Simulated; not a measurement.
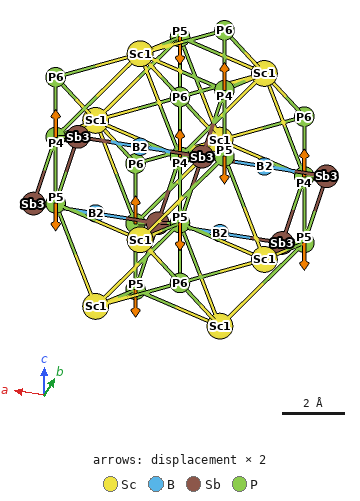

This is a relaxation of a crystal of ScBSbP3 (a generated structure, set up in Pmmm). The starting structure is drawn; orange arrows show the displacements (the part carried along by the change of the cell is left out), magnified 2 times.

A ball-and-stick model of the atoms within 5.8 Å of the atom that moves most (axes of the cell of the calculation), seen from a free direction.

These are results of DFT PBE, scalar-relativistic, plane waves, PAW, not measurements.

The input:
```yaml
crystal:
  lattice:
    - [4.219962861, 0.0, 0.0]
    - [0.0, 4.6410043703, 0.0]
    - [0.0, 0.0, 6.8765192941]
  atoms:
    - { symbol: Sc, position: [0.0, 0.0, 0.0] }
    - { symbol: B, position: [0.0, 0.0, 0.5] }
    - { symbol: Sb, position: [0.5, 0.0, 0.5] }
    - { symbol: P, position: [0.5, 0.5, 0.6783145374] }
    - { symbol: P, position: [0.5, 0.5, 0.3216854626] }
    - { symbol: P, position: [0.5, 0.5, 0.0] }
basis:
  ecutwfc: 420
kpoints:
  mp_grid: { grid: [10, 8, 6] }
hamiltonian:
  xc: pbe
scf:
  occupations: { method: gaussian, width: 0.1 }
output:
  forces: true
  stress: true
  eigenvalues: true
  write_density: true
  write_potential: true
  elf: true
  volumetric_format: npy
relax:
  adjacent_minimum: "off"
  f_tol: 0.01
  max_steps: 80
  cell: { stress_tol: 0.05 }
```

Command:
```bash
dft run input.yaml --threads 1 --pin off --max-ram 2560MiB --backend cpu --events-out ev --progress --plain --runs-dir out
```

Describe the change and its energy.

The largest moves relative to the cell, 0.52 Å, are those of P4 and P5. P4 goes along +c. B and Sb and Sc stay in place. The volume changes by −4.5 %, with a 4.220 → 4.214 Å (−0.1 %), b 4.641 → 3.527 Å (−24.0 %), c 6.877 → 8.657 Å (+25.9 %). Among the contacts that change: P4–P5 2.452 → 4.131 Å, Sc1–P6 3.136 → 2.748 Å, Sc1–P4 3.838 → 3.560 Å, Sb3–P4 2.625 → 2.716 Å. Bond angles that change, for instance: P4–Sb3–P4 124.3° → 81.0°, Sb3–P4–Sb3 124.3° → 81.0°, P4–Sb3–P5 55.7° → 99.0°. The space group stays Pmmm (No. 47). Over 12 accepted moves (15 points after the start) the energy falls by 1.440 eV per cell of the calculation. The largest force component goes from 0.24 to 0.0015 eV/Å. Pressure: 0.71 GPa at the start and −0.01 GPa at the end. The line search rejected the trial step at point 9 of the run, counted from 0. At 2 points the geometry stayed and the basis and grid were re-selected for the new cell (energy shift of 74.3 meV per cell of the calculation at most each time).

Timing: the PBE cell relaxation behind this (6 atoms in its input) took 19 min (wall time) on one thread of Intel Xeon at 2.5 GHz (Skylake/Cascade Lake), with a peak memory of 0.69 GiB. The host was shared, and the program was a development build.
